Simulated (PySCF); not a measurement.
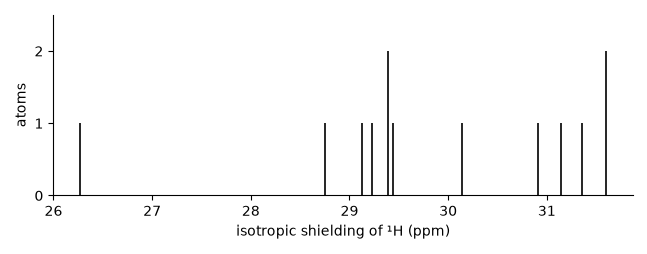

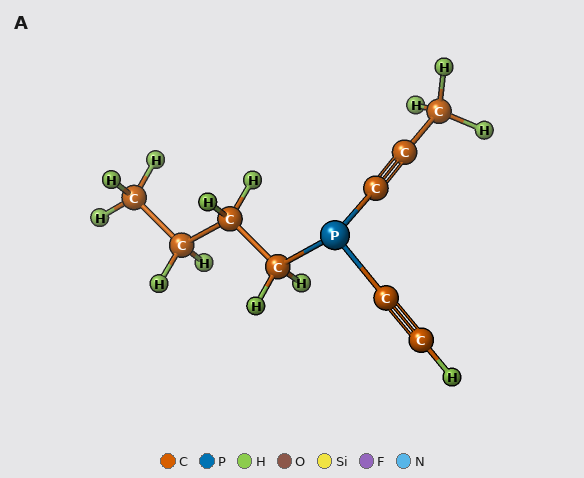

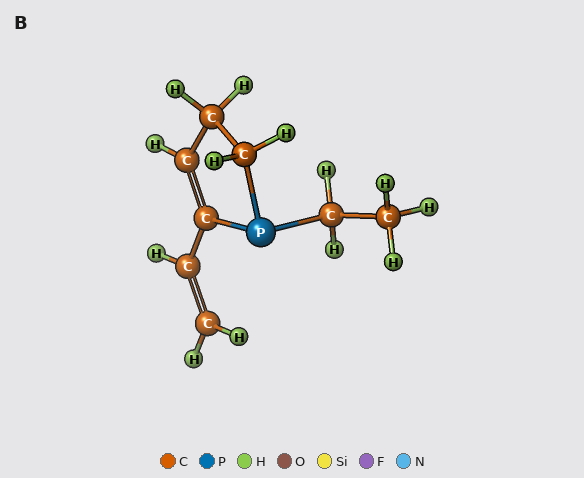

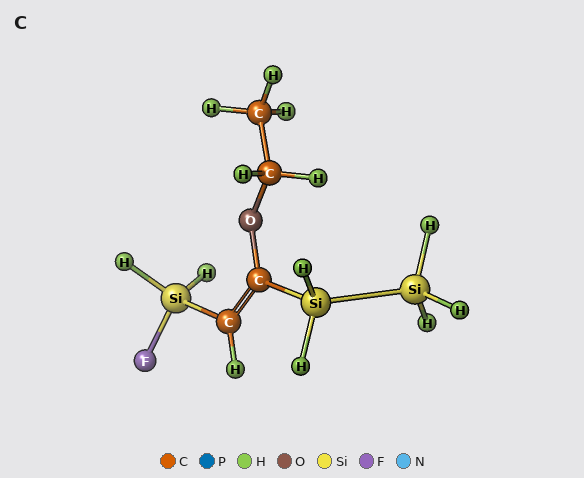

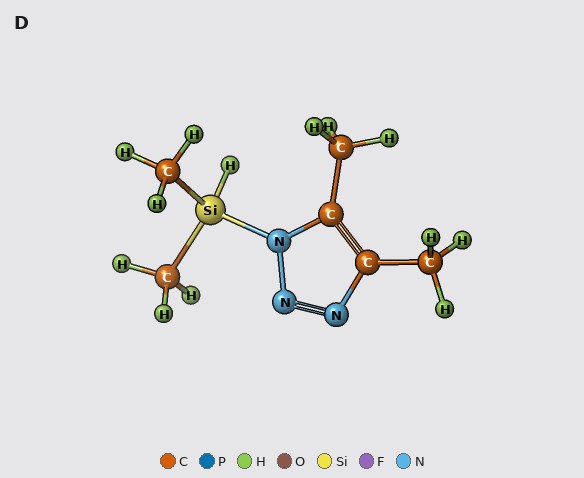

The sticks are computed shieldings of one of the molecules, for one fixed geometry (GFN2-xTB) with near-equal lines merged to their mean. Low shielding means a high chemical shift. Method: GIAO PBE0/pcSseg-1 NMR shielding, non-relativistic, gas phase (PySCF 2.14.0).

Question: Which molecule gives this pattern?

Answer: D, `Cc1nnn([SiH](C)C)c1C`. Its 13 H atoms give lines at 26.26, 28.75, 29.13, 29.23, 29.39 (2 atoms), 29.44, 30.14, 30.91, 31.15, 31.36, 31.60 (2 atoms) ppm.

The geometry is semi-empirical. Around P, Si such bond lengths and angles can be off by a tenth of an ångström or more and by several degrees, and values that hang on the shape move with them.

Cost: 4 timed runs behind this (PBE0/pcSseg-1 NMR shielding; inputs of 22 to 23 atoms) took 28 to 98 s of wall time each, on one thread of various AMD EPYC, Arm Neoverse and Intel Xeon processors. The hosts were shared, so the times are rough.
